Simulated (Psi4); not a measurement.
**AlHSCl (SMILES [SH][Al][Cl]): UHF/cc-pVQZ (density fitting, sweep point 3)**

What is the vertical ionisation energy of AlHSCl at UHF/cc-pVQZ (density fitting, sweep point 3)? 

The calculation is run with Psi4 1.11.

## (1) The molecule

The species is AlHSCl (4 atoms), meant as a doublet with charge 0. SMILES: `[SH][Al][Cl]`. Geometry: relaxed at PBE0-D4/def2-TZVP.

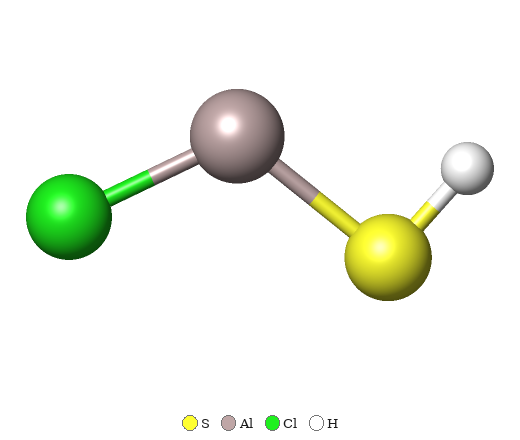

The structure, seen from a chosen angle (sulfur yellow, aluminium light grey, chlorine green, hydrogen white).

## (2) A single-point energy at UHF/cc-pVQZ (density fitting, sweep point 3)

Contents of run.py:

```python
import psi4

psi4.set_memory('1600 MB')
psi4.set_num_threads(1)
psi4.set_output_file('run.log', False)

mol = psi4.geometry("""
0 2
S      0.439800     0.984900    -0.744700
Al    -0.394100    -0.525900     0.609100
Cl     0.226200    -2.507400     0.251000
H     -0.216400     1.988100    -0.135600
symmetry c1
""")

psi4.set_options({
    'basis': 'cc-pVQZ',
    'reference': 'uhf',
    'puream': True,
    'scf_type': 'df',
    'maxiter': 150,
})

energy_value, wavefunction = psi4.energy("hf", molecule=mol, return_wfn=True)
print(f'total energy {energy_value:.8f} hartree = {energy_value * 27.211386:.5f} eV')
```

On the command line:

```
$ python run.py
```

run.log:

```text
[...]
  Running in c1 symmetry.
[...]
  Nuclear repulsion =  156.154884339548801
[...]
  Multiplicity = 2
[...]
  Nalpha       = 24
  Nbeta        = 23
[...]
    Number of basis functions: 207
[...]
   @DF-UHF iter   1: -1099.62919586396879   -5.34709e-01   1.45730e-03 ADIIS/DIIS
[...]
   @DF-UHF iter   8: -1099.68761798219907   -3.21832e-07   8.40904e-07 DIIS
[...]
   @S^2 Observed:                7.552857509E-01
[...]
    Orbital Energies [Eh]
    ---------------------
    Alpha Occupied:
       1A   -104.821950     2A    -91.956636     3A    -58.540338
       4A    -10.549305     5A     -8.960939     6A     -8.017169
       7A     -8.014876     8A     -8.014756     9A     -6.643664
      10A     -6.641826    11A     -6.640291    12A     -4.952513
      13A     -3.266676    14A     -3.263620    15A     -3.261900
      16A     -1.083114    17A     -0.967169    18A     -0.586288
      19A     -0.542586    20A     -0.479716    21A     -0.473277
      22A     -0.469024    23A     -0.393992    24A     -0.331134
    Alpha Virtual:
      25A      0.028831    26A      0.081712    27A      0.093380
[...]
  @DF-UHF Final Energy: -1099.68761798219907
   => Energetics <=
    Nuclear Repulsion Energy =            156.1548843395488007
    One-Electron Energy =               -1834.4066688305283606
    Two-Electron Energy =                 578.5641665087805450
    Total Energy =                      -1099.6876179821990718
  UHF NO Occupations:
  HONO-2 :   22  A 1.9996335
  HONO-1 :   23  A 1.9981978
[...]
 Multipole Moments:
 ------------------------------------------------------------------------------------
     Multipole            Electronic (a.u.)      Nuclear  (a.u.)        Total (a.u.)
 ------------------------------------------------------------------------------------
 L = 1.  Multiply by 2.5417464519 to convert [e a0] to [Debye]
 Dipole X            :         -0.5905499            0.0701244           -0.5204255
 Dipole Y            :         -3.4690581            4.0397278            0.5706697
 Dipole Z            :          1.4586218           -0.9297211            0.5289008
 Magnitude           :                                                    0.9360783
[...]
```

Standard output:

```text
total energy -1099.68761798 hartree = -29924.02425 eV
```

Run time: 5.4 s. Hardware: 1 thread of Intel Xeon Platinum 8488C (Sapphire Rapids), shared host; peak memory 0.46 GiB.

## (3) The singlet cation, same level

Contents of job.py:

```python
import psi4

psi4.set_memory(1600000000)
psi4.set_num_threads(1)
psi4.core.set_output_file('run.log', False)

molecule = psi4.geometry("""
1 1
S      0.439800     0.984900    -0.744700
Al    -0.394100    -0.525900     0.609100
Cl     0.226200    -2.507400     0.251000
H     -0.216400     1.988100    -0.135600
symmetry c1
""")

options = {'basis': 'cc-pVQZ', 'puream': True, 'scf_type': 'df'}
psi4.set_options(options)

result = psi4.energy("scf")
print(f'total energy {result:.8f} hartree = {result * 27.211386:.5f} eV')
```

On the command line:

```
$ python job.py
```

run.log:

```text
[...]
  Running in c1 symmetry.
[...]
  Nuclear repulsion =  156.154884339548801
[...]
  Multiplicity = 1
[...]
  Nalpha       = 23
  Nbeta        = 23
[...]
    Number of basis functions: 207
[...]
   @DF-RHF iter   1: -1099.29855713956135   -2.04071e-01   1.59648e-03 ADIIS/DIIS
[...]
   @DF-RHF iter   8: -1099.38285514309428   -3.89530e-07   6.74099e-07 DIIS
[...]
    Orbital Energies [Eh]
    ---------------------
    Doubly Occupied:
       1A   -105.036007     2A    -92.185475     3A    -58.828234
       4A    -10.760504     5A     -9.186682     6A     -8.226942
       7A     -8.225831     8A     -8.225821     9A     -6.867201
      10A     -6.866864    11A     -6.865660    12A     -5.232363
      13A     -3.546614    14A     -3.545973    15A     -3.543723
      16A     -1.279127    17A     -1.171129    18A     -0.782939
      19A     -0.735615    20A     -0.669314    21A     -0.666696
      22A     -0.658137    23A     -0.599330
[...]
  @DF-RHF Final Energy: -1099.38285514309428
   => Energetics <=
    Nuclear Repulsion Energy =            156.1548843395488007
    One-Electron Energy =               -1823.6629540613059817
    Two-Electron Energy =                 568.1252145786629626
    Total Energy =                      -1099.3828551430942753
[...]
 Multipole Moments:
 ------------------------------------------------------------------------------------
     Multipole            Electronic (a.u.)      Nuclear  (a.u.)        Total (a.u.)
 ------------------------------------------------------------------------------------
 L = 1.  Multiply by 2.5417464519 to convert [e a0] to [Debye]
 Dipole X            :         -1.5184925            0.0701244           -1.4483682
 Dipole Y            :         -2.7042379            4.0397278            1.3354899
 Dipole Z            :          2.4542459           -0.9297211            1.5245248
 Magnitude           :                                                    2.4910800
[...]
```

Standard output:

```text
total energy -1099.38285514 hartree = -29915.73123 eV
```

Wall time 4.5 s (1 thread of Intel Xeon Platinum 8488C (Sapphire Rapids), shared host); peak memory 0.46 GiB.

## (4) Summary of results

Level: UHF/cc-pVQZ (density fitting, sweep point 3).

```
                                          quantity           value
                      doublet AlHSCl: total energy  -1099.68762 Eh
                     doublet AlHSCl: dipole moment          2.38 D
doublet AlHSCl: HOMO energy (highest over α and β)        -9.01 eV
 doublet AlHSCl: LUMO energy (lowest over α and β)         0.14 eV
                              doublet AlHSCl: ⟨S²⟩           0.755
                      singlet cation: total energy  -1099.38286 Eh
                       singlet cation: HOMO energy       -16.31 eV
                       singlet cation: LUMO energy        -7.50 eV
                     singlet cation: HOMO–LUMO gap         8.81 eV
vertical ionisation energy (to the singlet cation)        8.293 eV
```

**Reading.** Removing an electron at fixed nuclei costs 8.29 eV (191 kcal/mol). Only the singlet of the ionised species was computed; a triplet could lie lower.
